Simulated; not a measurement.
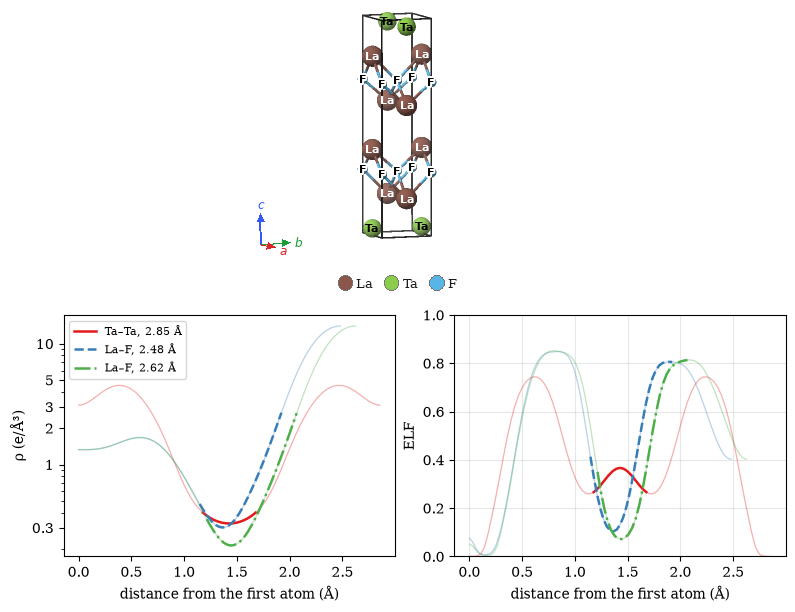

*La2TaF2. Valence charge density (pseudo) and electron localisation function along straight lines between neighbouring atoms. Thin, pale parts lie inside the atomic spheres. The structure is drawn too.*

Space group P2₁/m (the run itself found P4/nmm); a generated structure, not necessarily the stable one; not relaxed (largest force 0.3 eV/Å).

Method: DFT r2SCAN, scalar-relativistic, plane waves, PAW.

Core electrons are frozen (PAW), and the valence fields are smoothed inside the atomic spheres.

What can be read from the curves?

Answer. Ta–Ta (2.85 Å): ρ at the midpoint is about 0.33 e/Å³; the ELF is about 0.35 at the midpoint.
La–F (2.48 Å): ρ is about 0.36 e/Å³ halfway, with its minimum of 0.3 e/Å³ about 1.4 Å from La; the ELF is about 0.20 at the midpoint; no localised pair shows between them.
La–F (2.62 Å): ρ at the midpoint is about 0.26 e/Å³, with its minimum of 0.21 e/Å³ about 1.4 Å from La; the ELF is about 0.15 at the midpoint; no shared electron pair shows on this line.

Timing: a run of the r2SCAN single point behind this (10 atoms in its input) needed 8.5 min on one thread of Arm Neoverse V1, with a peak memory of 2 GiB. The host was shared with other jobs. The program was a development build.
